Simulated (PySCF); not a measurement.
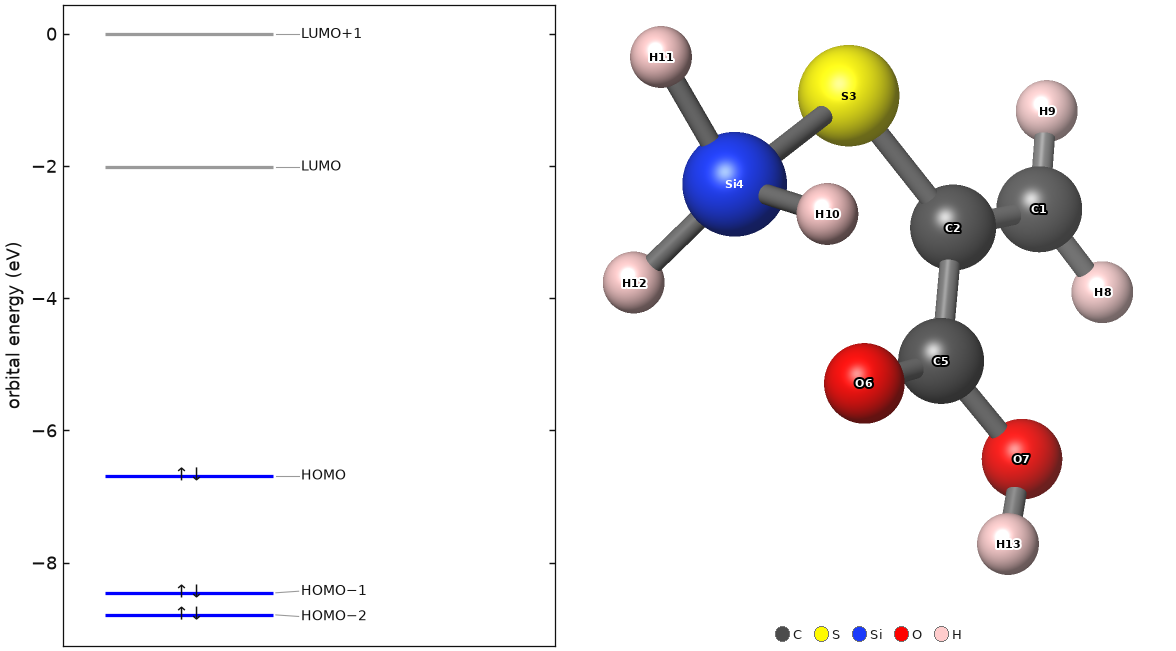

C₃H₆O₂SSi, SMILES C=C(S[SiH3])C(=O)O. Kohn-Sham orbital energies near the frontier, PBE0/def2-SVPD, PySCF 2.14.0, at a GFN2-xTB geometry (no frequency check), isolated molecule; empty levels in grey, levels within 0.03 eV side by side.

Q: Where do the frontier orbitals lie?

A: HOMO at −6.69 eV, LUMO at −2.01 eV, 4.67 eV apart.

Q: On which atoms do HOMO and LUMO mostly sit?

A: HOMO: S3 52 %, C1 18 %, C2 15 %. LUMO: C1 26 %, C5 20 %, C2 17 % (Löwdin shares).

Q: List the levels with the atoms that carry most of them (a dash for levels above zero or within 0.03 eV of another, where shares mean little).

A:
| orbital | energy (eV) | Löwdin shares |
| --- | --- | --- |
| LUMO+1 | −0.01 | O7 23 %, H13 14 %, S3 14 % |
| LUMO | −2.01 | C1 26 %, C5 20 %, C2 17 % |
| HOMO | −6.69 | S3 52 %, C1 18 %, C2 15 % |
| HOMO−1 | −8.46 | O6 30 %, Si4 23 %, H11 19 % |
| HOMO−2 | −8.79 | S3 62 %, Si4 16 %, C2 8 % |

Known limits of this run: the tight-binding geometry is rougher than a DFT one and adds to the error; one conformer of a flexible molecule; empty levels above zero depend strongly on the basis.

Time and hardware: the TDDFT PBE0/def2-SVPD run behind this (13 atoms in its input) took 26 s (wall time) on one thread of Intel Xeon Platinum 8488C, with a peak memory of 0.81 GiB. The host was shared with other jobs.
